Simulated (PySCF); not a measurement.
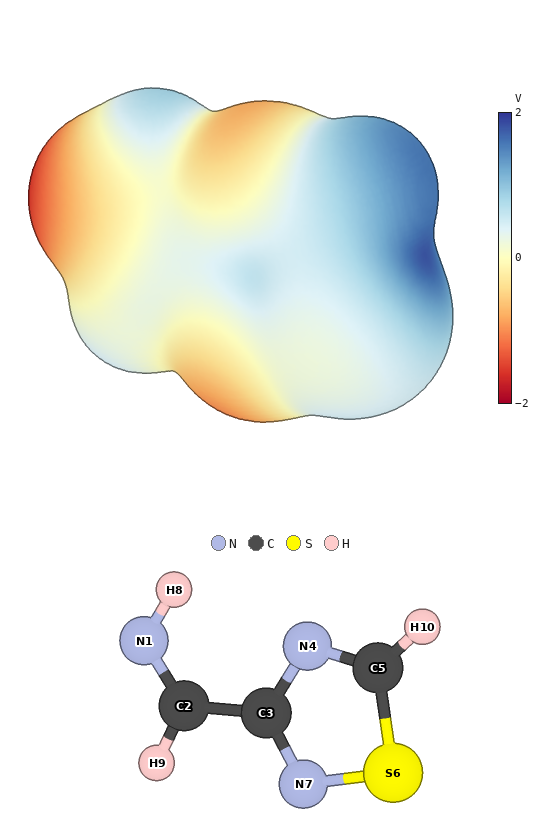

*C3H3N3S (SMILES [H]/N=C\c1ncsn1). The electrostatic potential painted on the density surface at 0.001 e/bohr³, seen at a tilt; the colour scale runs from red (negative) to blue (positive). The bare structure is drawn below in the same view.*

Geometry: GFN2-xTB.

Level of theory: PBE0/pcSseg-1, SCF density, gas phase, non-relativistic (PySCF 2.14.0).

```xyz
10

N     2.2175    0.9138   -0.0933
C     1.5984   -0.1657   -0.2662
C     0.1504   -0.3483   -0.1927
N    -0.6759    0.6932    0.0826
C    -1.8946    0.2864    0.0922
S    -2.0168   -1.4124   -0.2454
N    -0.4070   -1.5209   -0.3892
H     1.6136    1.7098    0.1153
H     2.1666   -1.0615   -0.4928
H    -2.7432    0.9103    0.2834
```

**Where is the surface potential most negative and most positive?**

The most negative region (about −1.7 V) lies over N1, the most positive (about +1.7 V) over C5 and S6. N1 is a likely acceptor of a hydrogen bond.

**What dipole moment does the calculation give?**

Its dipole moment is 3.82 D.

Time and hardware: the PBE0/pcSseg-1 NMR shielding run behind this (10 atoms in its input) took 12 s of wall time on one thread of Intel Xeon 6975P-C, with a peak memory of 0.68 GiB. The host was shared with other jobs.
